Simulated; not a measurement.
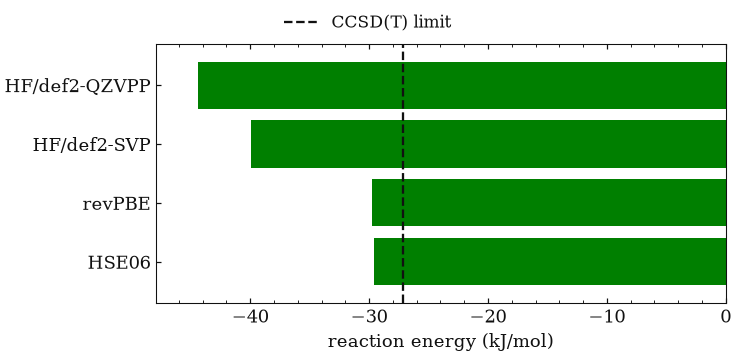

Electronic reaction energy of CH₃Cl₂FSSi (CS[Si](F)(Cl)Cl) + HCl (Cl) → SiCl₃F (F[Si](Cl)(Cl)Cl) + CH₄S (CS) (SMILES in brackets) at several levels (functionals in def2-TZVPP unless a basis is named), isolated molecules at PBE0-D4 triple-zeta geometries, minima by their frequencies, no zero-point or thermal terms. The line is frozen-core CCSD(T) at the basis limit (MP2 extrapolated from triple and quadruple zeta, plus CCSD(T) less MP2 in a smaller set). The distance of HF/def2-SVP to the limit includes basis error.

Question: What do zero-point energy and temperature add?

Answer: Zero-point change 3.7 kJ/mol; at 298.15 K and 1 bar the CCSD(T) limit plus thermal terms gives an enthalpy of reaction of −26.6 and a free energy of −28.5 kJ/mol (harmonic PBE0-D4 modes, ideal gas).

Question: What range do the values span, the line included?

Answer: From −44.4 kJ/mol (HF/def2-QZVPP) to −27.2 kJ/mol (CCSD(T) limit).

Note: one conformer of each flexible molecule.
